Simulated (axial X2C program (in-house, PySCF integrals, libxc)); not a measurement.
**BrSc⁺: relativistic diatomic calculation**

System: BrSc⁺. The reference is closed-shell BrSc; the roots are the vertical energies to take an electron from it, which leaves states of BrSc⁺. The distance is the PBE0 minimum at charge 0.
Method: EOM-IP-CCSD, two-component X2C with atomic mean-field Coulomb and Gaunt terms, Br dyall-cv3z, Sc dyall-cv3z (cores contracted) (axial X2C program (in-house, PySCF integrals, libxc)).

## Input file
```
{"zs": [35, 21], "q": 1, "bas": ["dyall-cv3z", "dyall-cv3z"], "r0": 2.62, "eom": "ip", "rq": 0, "thr": -2.0, "nmax": 95, "grid": [1, 0.96, 1.045, 0.92, 1.09, 1.15]}
```

The line is the task of a batch: nuclear charges, charge, bases, a first guess of the distance and further settings. This report covers the levels named above. The log is that of the reference distance 2.47 Å.

The run was one of a batch that the task file lists, launched with:
```bash
python <driver script> task.json out
```

## The program's output
```
two-component X2C + atomic mean field  HF
basis functions 233  fitting functions 1262  grid points 5800
iter        total energy     max residual
   1      -3366.792898361     2.40e-01
   2      -3366.822813741     1.28e-02
   3      -3366.825605085     2.66e-02
   4      -3366.826310542     3.96e-03
   5      -3366.826662298     7.38e-03
   6      -3366.826787897     4.21e-03
   7      -3366.826832022     5.70e-04
   8      -3366.826838116     3.86e-04
   9      -3366.826838723     2.03e-04
  10      -3366.826838782     1.34e-05
  11      -3366.826838795     2.69e-05
  12      -3366.826838812     4.20e-05
  13      -3366.826838833     3.56e-05
  14      -3366.826838851     1.40e-05
  15      -3366.826838858     4.58e-06
  16      -3366.826838859     3.35e-06
  17      -3366.826838860     1.34e-06
converged
one-electron -4979.45796349  Coulomb 1585.73528344  exact exchange -129.41593399  xc functional 0.00000000  nuclear repulsion 157.46771256  atomic mean-field constant -1.15593738
correlated 18  virtual 316  natural virtual 84  E(MP2) -0.510430516  MP2 remainder -0.057858436
iter   CCSD correlation   residual
   1     -0.473871382   1.54e-01
   2     -0.484095418   7.19e-02
   3     -0.487613205   3.70e-02
   4     -0.487288994   1.28e-02
   5     -0.487240153   6.73e-03
   6     -0.487306451   3.74e-03
   7     -0.487318987   1.91e-03
   8     -0.487332343   8.90e-04
   9     -0.487321223   3.71e-04
  10     -0.487316243   1.29e-04
  11     -0.487313380   7.87e-05
  12     -0.487312956   5.69e-05
  13     -0.487312790   4.10e-05
  14     -0.487313082   2.73e-05
  15     -0.487313165   1.48e-05
  16     -0.487313150   7.56e-06
(T) -0.017977904783368644  T1 0.0309  D1 0.0805  max T2 0.126
EOM-IP-CCSD roots
2*Omega      energy/Eh   energy/eV  one-particle weight
    1       0.26616874      7.2428      0.917
    1       0.37277485     10.1437      0.001
    1       0.37876716     10.3068      0.054
    1       0.39514896     10.7526      0.918
    3       0.33039425      8.9905      0.000
    3       0.37230125     10.1308      0.001
    3       0.38577264     10.4974      0.925
    5       0.33064568      8.9973      0.000
```

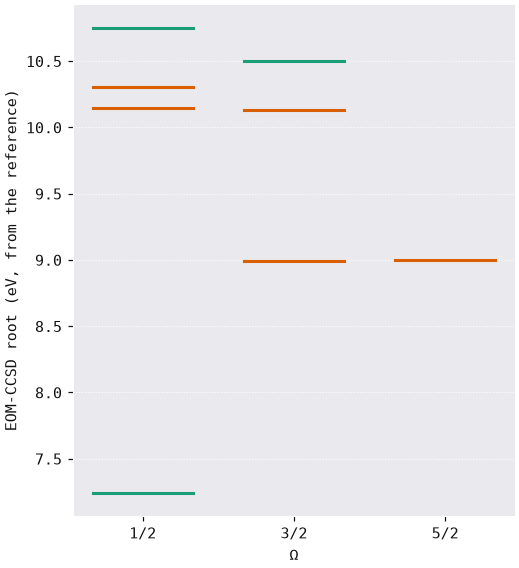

Fig. 1: EOM-CCSD roots by Ω at 2.47 Å; roots whose one-particle weight is under 0.8 have the second colour. The lowest has Ω = 1/2 and lies at 7.243 eV, with one-particle weight 0.92. 5 of the 8 roots are less well described at this level.

## Summary

- outcome: converged
- HF energy of the reference BrSc: −3366.82684 hartree
- MP2 energy of the reference BrSc: −3367.33727 hartree
- CCSD energy of the reference BrSc (with the MP2 share of the virtual spinors left out of the coupled-cluster step): −3367.37201 hartree
- CCSD(T) energy of the reference BrSc: −3367.38999 hartree
- T1 diagnostic (spinor form; for a closed shell √2 times the usual value): 0.031
- hardware: 1 thread of Arm Neoverse N1, 24 GiB of memory available, shared host
- wall time: 23 s
- peak memory: 1.1 GiB
